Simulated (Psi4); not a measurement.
## Run report: SF$_{3}$ (charge +1), geometry relaxation (part 1 of 3)

SF$_{3}$, charge +1, SMILES F[S+](F)F, computed with wB97X-D/def2-SVPD, RKS (Psi4 1.11).

The geometry comes from this level: PBE0-D4/def2-TZVP.

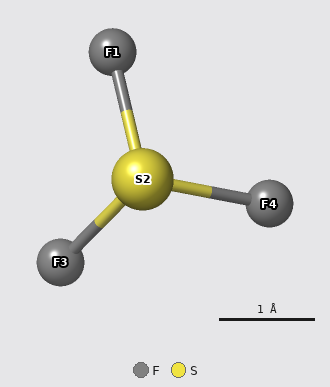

**Figure 1.** The input geometry (ball-and-stick view, seen at a tilt; atoms are numbered from 1 in the order of the input).

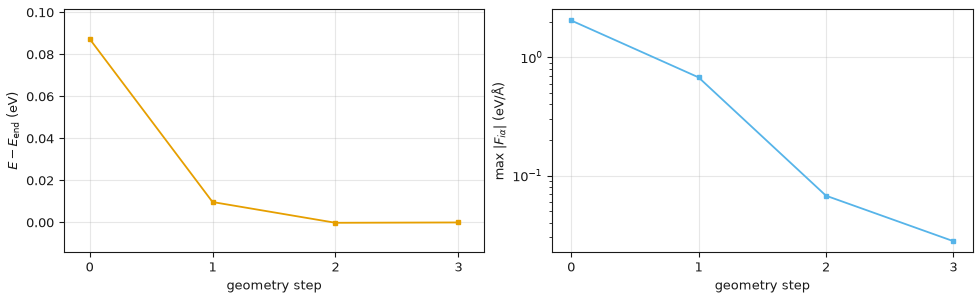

**Figure 2.** Progress of the relaxation, step by step (steps are counted from 0).

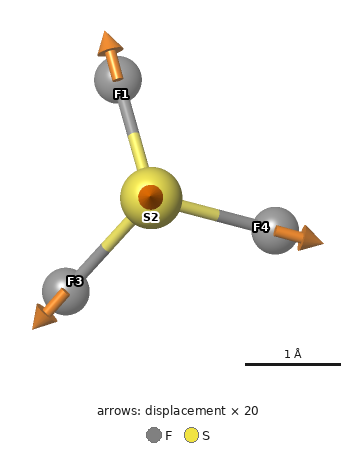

**Figure 3.** The starting structure with the displacements as orange arrows, magnified 20 times (ball-and-stick view, seen on its broad side). The two geometries are laid on each other by the best rigid fit. Over 3 geometry steps the energy falls by 0.087 eV. Largest force component: 2.1 eV/Å at the start, 0.028 eV/Å at the end. F1 moves most after the best rigid fit: 0.028 Å. By element the largest moves are F 0.028 Å, S 0.017 Å. Distances before and after: F1–S2 1.503 → 1.537 Å. (Atoms are counted from 1 in the order of the input.)

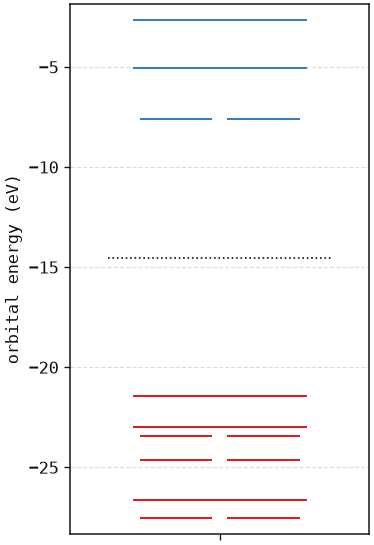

**Figure 4.** Orbital energies near the frontier; the dotted line parts filled from empty levels, and levels within 0.02 eV of each other stand side by side. Highest filled −21.42 eV, lowest empty −7.62 eV, 13.80 eV apart.

These pictures come from the run below.

## Input file (input.in)
```
memory 1600 MB

molecule molecule1 {
  1 1
  F      1.17733717     0.36099438     2.20674658
  S      0.81781677    -0.11066236    -0.57020596
  F     -1.03069442    -2.26287145    -0.45088865
  F     -0.96445952     2.01253943    -1.18565197
  units au
  symmetry c1
}

set reference rks

e, wfn = optimize('wb97x-d/def2-SVPD', return_wfn=True)
```

Launched with:
```bash
psi4 input.in input.out -n 1
```

## The program's output
```
Psi4 1.11 release

gradient() will perform analytic gradient computation.

   => Loading Basis Set <=

    Name: DEF2-SVPD
    Role: ORBITAL
    Keyword: BASIS

   => WB97X-D: Empirical Dispersion <=

    Chai and Head-Gordon Dispersion Correction

        s6 =       1.000000

         ---------------------------------------------------------
                                   SCF
                              RKS Reference
                        1 Threads,   1525 MiB Core
         ---------------------------------------------------------

  ==> Geometry <==

    Molecular point group: c1
    Full point group: C1

    Geometry (in Bohr), charge = 1, multiplicity = 1:

       Center              X                  Y                   Z               Mass
    ------------   -----------------  -----------------  -----------------  -----------------
         F            1.058078907981     0.377131736445     2.289896955826    18.998403162730
         S            0.698558507981    -0.094525003555    -0.487055584174    31.972071174400
         F           -1.149952682019    -2.246734093555    -0.367738274174    18.998403162730
         F           -1.083717782019     2.028676786445    -1.102501594174    18.998403162730

  Running in c1 symmetry.

  Rotational constants: A =      0.27942  B =      0.27942  C =      0.16834 [cm^-1]
  Rotational constants: A =   8376.87814  B =   8376.74924  C =   5046.64911 [MHz]
  Nuclear repulsion =  208.144192277426129

  Charge       = 1
  Multiplicity = 1
  Electrons    = 42
  Nalpha       = 21
  Nbeta        = 21

  ==> Algorithm <==

  SCF Algorithm Type is DF.
  DIIS enabled.
  MOM disabled.
  Fractional occupation disabled.
  Guess Type is SAD.
  Energy threshold   = 1.00e-08
  Density threshold  = 1.00e-08
  Integral threshold = 1.00e-12

  ==> Primary Basis <==

  Basis Set: DEF2-SVPD
    Blend: DEF2-SVPD
    Number of shells: 38
    Number of basis functions: 96
    Number of Cartesian functions: 104
    Spherical Harmonics?: true
    Max angular momentum: 2

  ==> DFT Potential <==

   => LibXC <=

    Version 7.1.2

   => Composite Functional: WB97X-D <=

    wB97X-D Hyb-GGA Exchange-Correlation Functional

    Deriv               =              1
    GGA                 =           TRUE
    Meta                =          FALSE

    Exchange Hybrid     =           TRUE
    MP2 Hybrid          =          FALSE

   => Exchange-Correlation Functionals <=

    1.0000   wB97X-D range-separated functional

   => Exact (HF) Exchange <=

    0.7780            HF,LR [omega = 0.2000]
    0.2220               HF

   => LibXC Density Thresholds  <==

    XC_HYB_GGA_XC_WB97X_D:  1.00E-14

   => Molecular Quadrature <=

    Radial Scheme          =       TREUTLER
    Pruning Scheme         =           NONE
    Nuclear Scheme         =       TREUTLER

    Blocking Scheme        =         OCTREE
    BS radius alpha        =              1
    Pruning alpha          =              1
    Radial Points          =             75
    Spherical Points       =            302
    Total Points           =          88355
    Total Blocks           =            725
    Max Points             =            256
    Max Functions          =             95
    Weights Tolerance      =       1.00E-15

   => Loading Basis Set <=

    Name: (DEF2-SVPD AUX)
    Role: JKFIT
    Keyword: DF_BASIS_SCF

  ==> Integral Setup <==

  DFHelper Memory: AOs need 0.077 GiB; user supplied 0.895 GiB.
  SCF_SUBTYPE=INCORE selected. In-core MEM_DF algorithm will be used.
  Using in-core AOs.

  ==> MemDFJK: Density-Fitted J/K Matrices <==

    J tasked:                   Yes
    K tasked:                   Yes
    wK tasked:                  Yes
    Omega:                2.000E-01
    Memory [MiB]:               916
    Algorithm:                 Core
    Schwarz Cutoff:           1E-12
    Mask sparsity (%):       0.1302
    Fitting Condition:        1E-10

   => Auxiliary Basis Set <=

  Basis Set: (DEF2-SVPD AUX)
    Blend: DEF2-UNIVERSAL-JKFIT
    Number of shells: 113
    Number of basis functions: 359
    Number of Cartesian functions: 434
    Spherical Harmonics?: true
    Max angular momentum: 4

  Cached 100.0% of DFT collocation blocks in 0.223 [GiB].

  Minimum eigenvalue in the overlap matrix is 2.6778044269E-03.
  Reciprocal condition number of the overlap matrix is 4.1041876028E-04.
    Using symmetric orthogonalization.

  ==> Pre-Iterations <==

  SCF Guess: Superposition of Atomic Densities via on-the-fly atomic UHF (no occupation information).

   -------------------------
    Irrep   Nso     Nmo
   -------------------------
     A         96      96
   -------------------------
    Total      96      96
   -------------------------

  ==> Iterations <==

                           Total Energy        Delta E     RMS |[F,P]|

   @DF-RKS iter SAD:  -697.57188985082087   -6.97572e+02   0.00000e+00
   @DF-RKS iter   1:  -696.73134285988783    8.40547e-01   6.00095e-03 DIIS/ADIIS
   @DF-RKS iter   2:  -696.73180968337056   -4.66823e-04   6.76871e-03 DIIS/ADIIS
   @DF-RKS iter   3:  -696.86699501228486   -1.35185e-01   7.42797e-04 DIIS/ADIIS
   @DF-RKS iter   4:  -696.86843479814820   -1.43979e-03   6.34668e-05 DIIS
   @DF-RKS iter   5:  -696.86846368596684   -2.88878e-05   9.18092e-06 DIIS
   @DF-RKS iter   6:  -696.86846430396133   -6.17994e-07   2.34294e-06 DIIS
   @DF-RKS iter   7:  -696.86846434805170   -4.40904e-08   3.97773e-07 DIIS
   @DF-RKS iter   8:  -696.86846435004691   -1.99520e-09   8.68060e-08 DIIS
   @DF-RKS iter   9:  -696.86846435011751   -7.05995e-11   5.79034e-08 DIIS
   @DF-RKS iter  10:  -696.86846435012899   -1.14824e-11   2.02284e-08 DIIS
   @DF-RKS iter  11:  -696.86846435013149   -2.50111e-12   1.19610e-09 DIIS
  Energy and wave function converged.

  ==> Post-Iterations <==

   Electrons on quadrature grid:
      Ntotal   =   41.9999683916 ; deviation = -3.161e-05

    Orbital Energies [Eh]
    ---------------------

    Doubly Occupied:

       1A    -89.627093     2A    -25.203990     3A    -25.203926
       4A    -25.203916     5A     -8.644701     6A     -6.599061
       7A     -6.599061     8A     -6.589468     9A     -1.770804
      10A     -1.674807    11A     -1.674803    12A     -1.177157
      13A     -1.023280    14A     -1.023277    15A     -0.992641
      16A     -0.917004    17A     -0.917001    18A     -0.869967
      19A     -0.869964    20A     -0.851557    21A     -0.780886

    Virtual:

      22A     -0.261808    23A     -0.261802    24A     -0.153688
      25A     -0.097288    26A     -0.054834    27A     -0.054135
      28A     -0.054127    29A      0.036611    30A      0.036615
      31A      0.048072    32A      0.052946    33A      0.052955
      34A      0.090918    35A      0.099966    36A      0.115352
      37A      0.115360    38A      0.141937    39A      0.142761
      40A      0.142770    41A      0.180482    42A      0.180484
      43A      0.192831    44A      0.247726    45A      0.247749
      46A      0.332744    47A      0.405290    48A      0.405296
      49A      0.417599    50A      0.480444    51A      0.491527
      52A      0.491541    53A      0.519052    54A      0.519059
      55A      0.538116    56A      0.578952    57A      0.583778
      58A      0.583812    59A      0.709156    60A      0.709161
      61A      0.726939    62A      0.815649    63A      0.815654
      64A      0.836268    65A      0.864171    66A      0.864176
      67A      0.901159    68A      0.962382    69A      0.962384
      70A      1.298365    71A      1.298369    72A      1.373765
      73A      1.383314    74A      1.383329    75A      1.395549
      76A      1.599519    77A      1.665199    78A      1.665209
      79A      1.887438    80A      1.887482    81A      2.086923
      82A      3.034618    83A      3.034882    84A      3.039135
      85A      3.039160    86A      3.077449    87A      3.077484
      88A      3.081409    89A      3.084881    90A      3.084897
      91A      3.129754    92A      3.188338    93A      3.188361
      94A      3.264825    95A      3.516344    96A      3.516349

    Final Occupation by Irrep:
              A
    DOCC [    21 ]
    NA   [    21 ]
    NB   [    21 ]

  @DF-RKS Final Energy:  -696.86846435013149

   => Energetics <=

    Nuclear Repulsion Energy =            208.1441922774261286
    One-Electron Energy =               -1365.5290468524140124
    Two-Electron Energy =                 501.3992740742019123
    DFT Exchange-Correlation Energy =     -40.8826370739741307
    Empirical Dispersion Energy =          -0.0002467753713216
    VV10 Nonlocal Energy =                  0.0000000000000000
    Total Energy =                       -696.8684643501314895

Computation Completed

Properties will be evaluated at   0.000000,   0.000000,   0.000000 [a0]

Properties computed using the SCF density matrix

 Multipole Moments:

 ------------------------------------------------------------------------------------
     Multipole            Electronic (a.u.)      Nuclear  (a.u.)        Total (a.u.)
 ------------------------------------------------------------------------------------

 L = 1.  Multiply by 2.5417464519 to convert [e a0] to [Debye]
 Dipole X            :         -0.0219117            0.5966121            0.5747004
 Dipole Y            :          0.0029502           -0.0807302           -0.0777800
 Dipole Z            :          0.0152751           -0.4159756           -0.4007005
 Magnitude           :                                                    0.7049051

 ------------------------------------------------------------------------------------

	total time  =          3 seconds =       0.05 minutes

         ------------------------------------------------------------
                                   SCF GRAD
         ------------------------------------------------------------

  ==> Geometry <==

    Molecular point group: c1
    Full point group: C1

    Geometry (in Bohr), charge = 1, multiplicity = 1:

       Center              X                  Y                   Z               Mass
    ------------   -----------------  -----------------  -----------------  -----------------
         F            1.058078907981     0.377131736445     2.289896955826    18.998403162730
         S            0.698558507981    -0.094525003555    -0.487055584174    31.972071174400
         F           -1.149952682019    -2.246734093555    -0.367738274174    18.998403162730
         F           -1.083717782019     2.028676786445    -1.102501594174    18.998403162730

  Nuclear repulsion =  208.144192277426129

  ==> Basis Set <==

  Basis Set: DEF2-SVPD
    Blend: DEF2-SVPD
    Number of shells: 38
    Number of basis functions: 96
    Number of Cartesian functions: 104
    Spherical Harmonics?: true
    Max angular momentum: 2

  ==> DFJKGrad: Density-Fitted SCF Gradients <==

    Gradient:                    1
    J tasked:                  Yes
    K tasked:                  Yes
    wK tasked:                 Yes
    Omega:               2.000E-01
    Integrals threads:           1
    Memory [MiB]:             1144
    Schwarz Cutoff:          1E-12
    Fitting Condition:       1E-10

   => Auxiliary Basis Set <=

  Basis Set: (DEF2-SVPD AUX)
    Blend: DEF2-UNIVERSAL-JKFIT
    Number of shells: 113
    Number of basis functions: 359
    Number of Cartesian functions: 434
    Spherical Harmonics?: true
    Max angular momentum: 4

   => Molecular Quadrature <=

    Radial Scheme          =       TREUTLER
    Pruning Scheme         =           NONE
    Nuclear Scheme         =       TREUTLER

    Blocking Scheme        =         OCTREE
    BS radius alpha        =              1
    Pruning alpha          =              1
    Radial Points          =             75
    Spherical Points       =            302
    Total Points           =          88355
    Total Blocks           =            725
    Max Points             =            256
    Max Functions          =             95
    Weights Tolerance      =       1.00E-15

  -Total Gradient:
     Atom            X                  Y                   Z
    ------   -----------------  -----------------  -----------------
       1       -0.003336056115    -0.005570618397    -0.032768927826
       2       -0.039896509557     0.005388258273     0.027821365612
       3        0.022081821915     0.025180325208    -0.001724627237
       4        0.021361176622    -0.024767974510     0.006648061558

	total time  =          1 seconds =       0.02 minutes

    			-----------------------------------------

    			 OPTKING 3.0: for geometry optimizations

    			        with contributions from

    			-----------------------------------------

	                            ===> Fragment 1 <==

	 Z (Atomic Numbers)          Masses                          Geom
	       9.000000            18.998403          1.05807891  0.37713174  2.28989696
	      16.000000            31.972071          0.69855851 -0.09452500 -0.48705558
	       9.000000            18.998403         -1.14995268 -2.24673409 -0.36773827
	       9.000000            18.998403         -1.08371778  2.02867679 -1.10250159

	 - Coordinate -           - BOHR/RAD -       - ANG/DEG -
	 R(1,2)           =         2.839574           1.502638
	 R(2,3)           =         2.839583           1.502643
	 R(2,4)           =         2.839589           1.502646
	 B(1,2,3)         =         1.738807          99.626320
	 B(1,2,4)         =         1.738815          99.626758
	 B(3,2,4)         =         1.738820          99.627038
	 O(1,2,3,4)       =        -1.308651         -74.980204
	 O(3,2,1,4)       =         1.308648          74.980028
	 O(4,2,1,3)       =        -1.308644         -74.979750

	        --- Internal Coordinate Step in ANG or DEG, aJ/ANG or AJ/DEG ---
	-------------------------------------------------------------------------------
	           Coordinate      Previous         Force          Change          New
	           ----------      --------        ------          ------        ------
	               R(1,2)       1.50264        0.27478        0.02315       1.52578
	               R(2,3)       1.50264        0.27610        0.02326       1.52590
	               R(2,4)       1.50265        0.27495        0.02316       1.52581
	             B(1,2,3)      99.62632       -0.00003       -0.12376      99.50255
	             B(1,2,4)      99.62676       -0.00004       -0.16954      99.45722
	             B(3,2,4)      99.62704       -0.00002       -0.09268      99.53435
	           O(1,2,3,4)     -74.98020       -0.00006       -0.24635     -75.22656
	           O(3,2,1,4)      74.98003        0.00004        0.19769      75.17772
	           O(4,2,1,3)     -74.97975       -0.00005       -0.22660     -75.20635
	-------------------------------------------------------------------------------

	                                 ==> Convergence Check <==

	Measures of convergence in internal coordinates in au.

	Criteria marked as inactive (o), active & met (*), and active & unmet ( ).
```

Timing: the Psi4 run behind this (4 atoms in its input) took 14 s of wall time on one thread of Intel Xeon 6975P-C (Granite Rapids). The host was shared with other jobs, which can slow a run.
